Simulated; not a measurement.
**Geometry relaxation of OF2 (part 1 of 3)**

System: OF2 (R-3m, 3 atoms in the cell).
Method: DFT, r2SCAN+rVV10, plane waves, PAW, no spin polarisation.

The structure was built on a prototype by a generator. The geometry comes from this level: PBEsol. Figures and captions count atoms from 1; the log counts them from 0 in places.

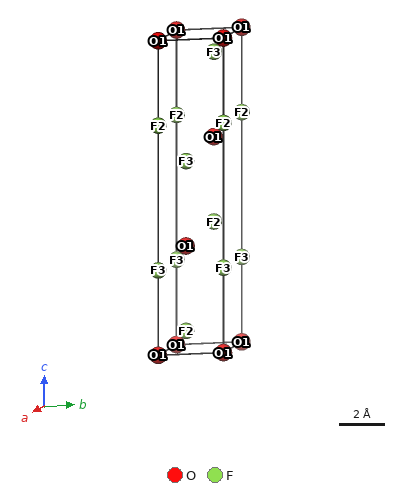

**Figure 1.** The starting structure (ball-and-stick view of the cell 3 times as large as that of the calculation, set on its symmetry axes, seen slightly off an axis; atoms are numbered from 1 in the order of the input).

## The input
```yaml
crystal:
  lattice:
    - [1.4967612284, 0.8641554965, 4.7290898987]
    - [-1.4967612284, 0.8641554965, 4.7290898987]
    - [0.0, -1.7283109979, 4.7290898979]
  atoms:
    - { symbol: O, position: [0.0, 0.0, 0.0] }
    - { symbol: F, position: [0.7301673668, 0.7301673668, 0.7301673668] }
    - { symbol: F, position: [0.2698326332, 0.2698326332, 0.2698326332] }
kpoints:
  mp_grid: { grid: [10, 10, 10] }
hamiltonian:
  xc: r2scan
  dispersion: rvv10
scf:
  occupations: { method: fermi_dirac, width: 0.03 }
relax:
  f_tol: 0.01
  cell: {}
  max_steps: 120
output:
  write_density: true
  write_potential: true
  elf: true
  volumetric_format: npy
```

Hardware: 2 threads of Arm Neoverse V2, 24 GiB of memory available, shared host.

Launch command:
```bash
dft run input.yaml --threads 2 --pin off --max-ram 2211MiB --backend cpu --events-out ev --progress --plain --runs-dir out
```

## What the program printed
```
basis.fft_grid_basis auto: the FFT boxes are laid along the combinations [[1, -1, 0], [0, 1, 0], [0, -1, 1]] of the cell's own vectors, 2.994, 5.035 and 2.994 Å long. The dense box has 25×45×25 points. Along the cell's own vectors, as sized, it would have 45×45×45, 3.24 times as many. Of the 12 symmetry operations that the crystal satisfies within crystal.symmetry.tolerance (time reversal apart; of a slab, those that keep its plane) the dense box along the cell's own vectors carries 12, and the one as laid loses 8 of those. basis.fft_grid_basis: typed keeps the cell's own vectors: state it where this run's energies or levels are differenced outside the engine with another run's, or held beside a run that keeps those vectors. Those combinations have planes normal to reciprocal vector 3, as the cell's own vectors have. Each planar average written beside output.write_density, output.write_potential has a row for each plane of the box: 25. The volumetric files lie along those combinations, not along the cell's own vectors: a cube or XSF file states them, and fields.json those of NumPy files.
Engine: dft, aarch64-unknown-linux-gnu
Pseudopotentials: kind: paw
Pseudopotential: O, paw, valence charge 6, recommended cutoff 500 eV (meta_gga), O.paw
Pseudopotential: F, paw, valence charge 7, recommended cutoff 500 eV (meta_gga), F.paw
Functional definition: r2SCAN+rVV10
  parameter k0 = 0.174
  parameter k1 = 0.065
  parameter a1 = 4.9479
  exchange = r2scan_x(k0 = k0, k1 = k1, a1 = a1)
  correlation = r2scan_c + rvv10(11.95, 0.0093)
Crystal: 3 atoms, lattice volume = 36.701 Å³
Basis set: ecut = 500 eV, 959 PW (Γ), FFT grids on a1−a2, a2, −a2+a3, exchange–correlation on 100×180×100 points (64 copies of the dense FFT grid, shifted against one another)
Bands: 14, of which v1, the nominal top of the filled ones, is band 10 counted from 1 (9 counted from 0)
Symmetry: 12 space group operations
Space group: R-3m (ITA 166), of the structure as read, at distance tolerance 3.3e-5 Å
k-points: 116 of 1000
Non-local potential: O, projectors of the file, l = 0: 2, l = 1: 2, l = 2: 1
Non-local potential: F, projectors of the file, l = 0: 2, l = 1: 2, l = 2: 1
PAW form: soft (Blöchl's): semilocal exchange-correlation on the pseudo side does not see the compensation charge
rVV10 density: all electrons in the spheres
PAW frozen core: O, regenerated for the run's functional (the file was generated under x = pbe(κ = 0.804, μ = 0.2195149727645171), c = pbe(β = 0.06672455060314922))
PAW frozen core: F, regenerated for the run's functional (the file was generated under x = pbe(κ = 0.804, μ = 0.2195149727645171), c = pbe(β = 0.06672455060314922))
PAW one-centre angular grid: O, 302 points (default); XC on 160 Gauss nodes
PAW one-centre angular grid: F, 302 points (default); XC on 160 Gauss nodes
Initial density: superposition of atomic densities (neutral atoms: chi_scale 0, normalization atom), corrected by the library's trained network
Initial wavefunctions: pseudopotential atomic-orbital guess
Functional: x = r2scan, c = r2scan + rvv10(b = 11.95, C = 0.0093); τ floored in thin density (d = 2e-4 eV/Å³)
SCF iter   1: F=—  HF=-2174.953739 eV  |F-HF|=—  |Δ(HF+E_count)|=         —  Δρ=2.32e-2  dr2=1.74e-1  dr2_τ=5.49e-2  ethr=1.77e-3  ⟨swp⟩=5.8  Hψ=7844  notcnv=0
preconditioner: auto → LDOS  [metal: Δε(μ)=0.007 eV  Ē_g=16.479 eV  σ=0.030 eV  W_gap=0.06  n_scr=8 (ndim 8)  ℏωp=27.4 eV  f_vac=0.262  D(μ)=3.37/eV (n_scr^D=36)  β→1.0]
SCF iter   2: F=—  HF=-2174.947834 eV  |F-HF|=—  |Δ(HF+E_count)|=   5.90e-3  Δρ=1.46e-2  dr2=7.58e-2  dr2_τ=2.10e-3  ethr=8.72e-4  ⟨swp⟩=2.0  Hψ=2878  notcnv=0
SCF iter   3: F=—  HF=-2174.938390 eV  |F-HF|=—  |Δ(HF+E_count)|=   9.44e-3  Δρ=5.41e-3  dr2=1.00e-2  dr2_τ=3.94e-4  ethr=3.79e-4  ⟨swp⟩=2.0  Hψ=2019  notcnv=0
SCF iter   4: F=—  HF=-2174.936918 eV  |F-HF|=—  |Δ(HF+E_count)|=   1.47e-3  Δρ=7.67e-4  dr2=1.52e-4  dr2_τ=1.39e-5  ethr=5.02e-5  ⟨swp⟩=2.0  Hψ=2020  notcnv=0
SCF iter   5: F=—  HF=-2174.936942 eV  |F-HF|=—  |Δ(HF+E_count)|=   2.39e-5  Δρ=1.52e-4  dr2=4.26e-6  dr2_τ=4.88e-7  ethr=7.61e-7  ⟨swp⟩=2.8  Hψ=2627  notcnv=0
SCF iter   6: F=—  HF=-2174.936942 eV  |F-HF|=—  |Δ(HF+E_count)|=   3.46e-7  Δρ=2.30e-5  dr2=1.50e-7  dr2_τ=2.26e-8  ethr=2.13e-8  ⟨swp⟩=2.3  Hψ=2627  notcnv=0
SCF iter   7: F=-2174.936942 eV  HF=-2174.936942 eV  |F-HF|=4.97e-9  |Δ(HF+E_count)|=   5.76e-8  Δρ=6.43e-6  dr2=4.66e-9  dr2_τ=1.36e-9  ethr=5.00e-10  ⟨swp⟩=7.4  Hψ=8791  notcnv=0
SCF 1 converged in 7 iterations: F = -2174.936942 eV  dr2 = 4.66e-9
  greatest PAW one-centre occupation: 0.946 electrons in one spin orbital (limit 2), on the F atom at site 2 (counted from 0), in its partial waves of l = 0
relax step   1: F+E_penalty+E_count = -2174.93694166 eV  Δ(F+E_penalty+E_count) = +0.000e0 eV  max|allowed force component| = 9.827e-3 eV/Å  Δτ_max = 0.0000 Å  P = -0.537 GPa  Ω = 36.701 Å³  (7 SCF iters, dr2 threshold 1.00e-7 eV, accepted)
Crystal: 3 atoms, lattice volume = 35.525 Å³
Basis set: ecut = 500 eV, 923 PW (Γ), FFT grids on a1−a2, a2, −a2+a3, exchange–correlation on 100×180×100 points (64 copies of the dense FFT grid, shifted against one another)
rVV10 density: all electrons in the spheres
Initial density: handed on by an earlier stage of this run
Initial wavefunctions: those handed on with the density
iter 1 solved again at ethr=1.48e-5 eV; its pass at ethr=3.10e-3 eV (dr2=2.96e-3 eV) is discarded
SCF iter   1: F=—  HF=-2175.062881 eV  |F-HF|=—  |Δ(HF+E_count)|=         —  Δρ=6.89e-3  dr2=2.92e-3  dr2_τ=1.21e-1  ethr=1.48e-5  ⟨swp⟩=1.0  Hψ=10932  notcnv=0
preconditioner: auto → LDOS  [metal: Δε(μ)=0.018 eV  Ē_g=16.579 eV  σ=0.030 eV  W_gap=0.15  n_scr=8 (ndim 8)  ℏωp=27.9 eV  f_vac=0.246  D(μ)=3.40/eV (n_scr^D=36)  β→1.0]
SCF iter   2: F=—  HF=-2174.948873 eV  |F-HF|=—  |Δ(HF+E_count)|=   1.14e-1  Δρ=1.44e-3  dr2=4.13e-4  dr2_τ=4.38e-5  ethr=1.46e-5  ⟨swp⟩=3.1  Hψ=3489  notcnv=0
SCF iter   3: F=—  HF=-2174.948880 eV  |F-HF|=—  |Δ(HF+E_count)|=   7.54e-6  Δρ=5.15e-4  dr2=7.66e-5  dr2_τ=4.64e-6  ethr=2.07e-6  ⟨swp⟩=2.8  Hψ=3014  notcnv=0
SCF iter   4: F=—  HF=-2174.948874 eV  |F-HF|=—  |Δ(HF+E_count)|=   6.16e-6  Δρ=3.18e-4  dr2=3.50e-5  dr2_τ=8.81e-7  ethr=3.83e-7  ⟨swp⟩=1.0  Hψ=1624  notcnv=0
SCF iter   5: F=—  HF=-2174.948870 eV  |F-HF|=—  |Δ(HF+E_count)|=   4.28e-6  Δρ=1.03e-4  dr2=3.48e-6  dr2_τ=1.25e-7  ethr=1.75e-7  ⟨swp⟩=1.0  Hψ=1624  notcnv=0
SCF iter   6: F=-2174.948869 eV  HF=-2174.948869 eV  |F-HF|=4.42e-9  |Δ(HF+E_count)|=   2.81e-7  Δρ=1.31e-5  dr2=2.65e-8  dr2_τ=5.76e-9  ethr=1.50e-9  ⟨swp⟩=6.1  Hψ=9383  notcnv=0
SCF 2 converged in 6 iterations: F = -2174.948869 eV  dr2 = 2.65e-8
relax step   2: F+E_penalty+E_count = -2174.94886944 eV  Δ(F+E_penalty+E_count) = -1.193e-2 eV  max|allowed force component| = 1.569e-2 eV/Å  Δτ_max = 0.0295 Å  P = -0.504 GPa  Ω = 35.525 Å³  energy of the carried Pulay correction = +7.378e-4 eV  (6 SCF iters, dr2 threshold 3.00e-7 eV, accepted)
Crystal: 3 atoms, lattice volume = 33.703 Å³
Basis set: ecut = 500 eV, 861 PW (Γ), FFT grids on a1−a2, a2, −a2+a3, exchange–correlation on 100×180×100 points (64 copies of the dense FFT grid, shifted against one another)
rVV10 density: all electrons in the spheres
iter 1 solved again at ethr=3.93e-5 eV; its pass at ethr=3.10e-3 eV (dr2=7.87e-3 eV) is discarded
SCF iter   1: F=—  HF=-2175.202132 eV  |F-HF|=—  |Δ(HF+E_count)|=         —  Δρ=1.08e-2  dr2=8.12e-3  dr2_τ=2.67e-1  ethr=3.93e-5  ⟨swp⟩=1.0  Hψ=10943  notcnv=0
preconditioner: auto → LDOS  [metal: Δε(μ)=0.004 eV  Ē_g=16.740 eV  σ=0.030 eV  W_gap=0.03  n_scr=8 (ndim 8)  ℏωp=28.6 eV  f_vac=0.208  D(μ)=3.59/eV (n_scr^D=42)  β→1.0]
SCF iter   2: F=—  HF=-2174.968386 eV  |F-HF|=—  |Δ(HF+E_count)|=   2.34e-1  Δρ=2.62e-3  dr2=1.23e-3  dr2_τ=1.19e-4  ethr=3.93e-5  ⟨swp⟩=3.8  Hψ=3588  notcnv=0
SCF iter   3: F=—  HF=-2174.968327 eV  |F-HF|=—  |Δ(HF+E_count)|=   5.82e-5  Δρ=9.33e-4  dr2=2.62e-4  dr2_τ=1.32e-5  ethr=6.13e-6  ⟨swp⟩=2.9  Hψ=2989  notcnv=0
SCF iter   4: F=—  HF=-2174.968309 eV  |F-HF|=—  |Δ(HF+E_count)|=   1.85e-5  Δρ=6.25e-4  dr2=1.22e-4  dr2_τ=3.21e-6  ethr=1.31e-6  ⟨swp⟩=1.0  Hψ=1624  notcnv=0
SCF iter   5: F=—  HF=-2174.968294 eV  |F-HF|=—  |Δ(HF+E_count)|=   1.45e-5  Δρ=2.24e-4  dr2=1.61e-5  dr2_τ=6.15e-7  ethr=6.10e-7  ⟨swp⟩=1.0  Hψ=1624  notcnv=0
SCF iter   6: F=-2174.968293 eV  HF=-2174.968293 eV  |F-HF|=4.89e-8  |Δ(HF+E_count)|=   1.48e-6  Δρ=3.04e-5  dr2=1.75e-7  dr2_τ=3.12e-8  ethr=1.50e-9  ⟨swp⟩=6.4  Hψ=9840  notcnv=0
SCF 3 converged in 6 iterations: F = -2174.968293 eV  dr2 = 1.75e-7
  greatest PAW one-centre occupation: 0.947 electrons in one spin orbital (limit 2), on the F atom at site 2 (counted from 0), in its partial waves of l = 0
relax step   3: F+E_penalty+E_count = -2174.96829290 eV  Δ(F+E_penalty+E_count) = -1.942e-2 eV  max|allowed force component| = 4.937e-2 eV/Å  Δτ_max = 0.0447 Å  P = -0.068 GPa  Ω = 33.703 Å³  energy of the carried Pulay correction = +1.948e-3 eV  (6 SCF iters, dr2 threshold 3.00e-7 eV, accepted)
Crystal: 3 atoms, lattice volume = 32.017 Å³
Basis set: ecut = 500 eV, 819 PW (Γ), FFT grids on a1−a2, a2, −a2+a3, exchange–correlation on 100×180×100 points (64 copies of the dense FFT grid, shifted against one another)
rVV10 density: all electrons in the spheres
iter 1 solved again at ethr=4.26e-5 eV; its pass at ethr=3.10e-3 eV (dr2=8.52e-3 eV) is discarded
SCF iter   1: F=—  HF=-2175.198728 eV  |F-HF|=—  |Δ(HF+E_count)|=         —  Δρ=1.14e-2  dr2=8.85e-3  dr2_τ=2.75e-1  ethr=4.26e-5  ⟨swp⟩=1.9  Hψ=11537  notcnv=0
preconditioner: auto → LDOS  [metal: Δε(μ)=0.003 eV  Ē_g=16.986 eV  σ=0.030 eV  W_gap=0.02  n_scr=8 (ndim 8)  ℏωp=29.3 eV  f_vac=0.155  D(μ)=3.89/eV (n_scr^D=54)  β→1.0]
SCF iter   2: F=—  HF=-2174.983765 eV  |F-HF|=—  |Δ(HF+E_count)|=   2.15e-1  Δρ=2.66e-3  dr2=1.34e-3  dr2_τ=1.21e-4  ethr=4.26e-5  ⟨swp⟩=3.8  Hψ=3585  notcnv=0
SCF iter   3: F=—  HF=-2174.983718 eV  |F-HF|=—  |Δ(HF+E_count)|=   4.65e-5  Δρ=1.13e-3  dr2=3.73e-4  dr2_τ=1.59e-5  ethr=6.72e-6  ⟨swp⟩=3.0  Hψ=2803  notcnv=0
SCF iter   4: F=—  HF=-2174.983689 eV  |F-HF|=—  |Δ(HF+E_count)|=   2.99e-5  Δρ=8.14e-4  dr2=1.92e-4  dr2_τ=5.10e-6  ethr=1.87e-6  ⟨swp⟩=1.0  Hψ=1624  notcnv=0
SCF iter   5: F=—  HF=-2174.983664 eV  |F-HF|=—  |Δ(HF+E_count)|=   2.45e-5  Δρ=2.58e-4  dr2=2.05e-5  dr2_τ=7.71e-7  ethr=9.62e-7  ⟨swp⟩=1.0  Hψ=1624  notcnv=0
SCF iter   6: F=-2174.983662 eV  HF=-2174.983662 eV  |F-HF|=8.24e-9  |Δ(HF+E_count)|=   1.77e-6  Δρ=3.52e-5  dr2=1.65e-7  dr2_τ=4.00e-8  ethr=1.50e-9  ⟨swp⟩=6.9  Hψ=10157  notcnv=0
SCF 4 converged in 6 iterations: F = -2174.983662 eV  dr2 = 1.65e-7
relax step   4: F+E_penalty+E_count = -2174.98366228 eV  Δ(F+E_penalty+E_count) = -1.537e-2 eV  max|allowed force component| = 4.081e-2 eV/Å  Δτ_max = 0.0475 Å  P = +0.343 GPa  Ω = 32.017 Å³  energy of the carried Pulay correction = +3.119e-3 eV  (6 SCF iters, dr2 threshold 3.00e-7 eV, accepted)
Crystal: 3 atoms, lattice volume = 30.595 Å³
Basis set: ecut = 500 eV, 783 PW (Γ), FFT grids on a1−a2, a2, −a2+a3, exchange–correlation on 100×180×100 points (64 copies of the dense FFT grid, shifted against one another)
rVV10 density: all electrons in the spheres
iter 1 solved again at ethr=5.00e-5 eV; its pass at ethr=3.10e-3 eV (dr2=9.99e-3 eV) is discarded
SCF iter   1: F=—  HF=-2175.147249 eV  |F-HF|=—  |Δ(HF+E_count)|=         —  Δρ=1.17e-2  dr2=1.03e-2  dr2_τ=2.22e-1  ethr=5.00e-5  ⟨swp⟩=1.5  Hψ=11238  notcnv=0
preconditioner: auto → LDOS  [metal: Δε(μ)=0.006 eV  Ē_g=17.229 eV  σ=0.030 eV  W_gap=0.05  n_scr=8 (ndim 8)  ℏωp=30.0 eV  f_vac=0.108  D(μ)=4.28/eV (n_scr^D=72)  β→1.0]
SCF iter   2: F=—  HF=-2174.985356 eV  |F-HF|=—  |Δ(HF+E_count)|=   1.62e-1  Δρ=2.79e-3  dr2=1.80e-3  dr2_τ=1.14e-4  ethr=5.00e-5  ⟨swp⟩=3.4  Hψ=3525  notcnv=0
SCF iter   3: F=—  HF=-2174.985326 eV  |F-HF|=—  |Δ(HF+E_count)|=   3.06e-5  Δρ=1.53e-3  dr2=6.87e-4  dr2_τ=2.33e-5  ethr=9.01e-6  ⟨swp⟩=2.0  Hψ=1802  notcnv=0
SCF iter   4: F=—  HF=-2174.985278 eV  |F-HF|=—  |Δ(HF+E_count)|=   4.83e-5  Δρ=1.27e-3  dr2=3.96e-4  dr2_τ=1.32e-5  ethr=3.44e-6  ⟨swp⟩=1.0  Hψ=1624  notcnv=0
SCF iter   5: F=—  HF=-2174.985227 eV  |F-HF|=—  |Δ(HF+E_count)|=   5.07e-5  Δρ=3.29e-4  dr2=3.21e-5  dr2_τ=1.38e-6  ethr=1.98e-6  ⟨swp⟩=1.0  Hψ=1624  notcnv=0
SCF iter   6: F=—  HF=-2174.985224 eV  |F-HF|=—  |Δ(HF+E_count)|=   3.38e-6  Δρ=5.52e-5  dr2=6.32e-7  dr2_τ=5.63e-8  ethr=1.61e-7  ⟨swp⟩=1.0  Hψ=1624  notcnv=0
SCF iter   7: F=-2174.985224 eV  HF=-2174.985224 eV  |F-HF|=5.50e-9  |Δ(HF+E_count)|=   1.80e-7  Δρ=8.11e-6  dr2=1.09e-8  dr2_τ=2.86e-9  ethr=1.50e-9  ⟨swp⟩=8.0  Hψ=9925  notcnv=0
SCF 5 converged in 7 iterations: F = -2174.985224 eV  dr2 = 1.09e-8
relax step   5: F+E_penalty+E_count = -2174.98522369 eV  Δ(F+E_penalty+E_count) = -1.561e-3 eV  max|allowed force component| = 2.158e-2 eV/Å  Δτ_max = 0.0433 Å  P = +0.769 GPa  Ω = 30.595 Å³  energy of the carried Pulay correction = +4.102e-3 eV  (7 SCF iters, dr2 threshold 3.00e-7 eV, accepted)
Crystal: 3 atoms, lattice volume = 31.553 Å³
Basis set: ecut = 500 eV, 831 PW (Γ), FFT grids on a1−a2, a2, −a2+a3, exchange–correlation on 100×180×100 points (64 copies of the dense FFT grid, shifted against one another)
rVV10 density: all electrons in the spheres
iter 1 solved again at ethr=9.57e-6 eV; its pass at ethr=3.10e-3 eV (dr2=1.91e-3 eV) is discarded
```

Run time: the r2SCAN+rVV10 relaxation behind this (3 atoms in its input) needed 48 s (wall time) on 2 threads of Arm Neoverse V2. The machine was shared, and the program was a development build.
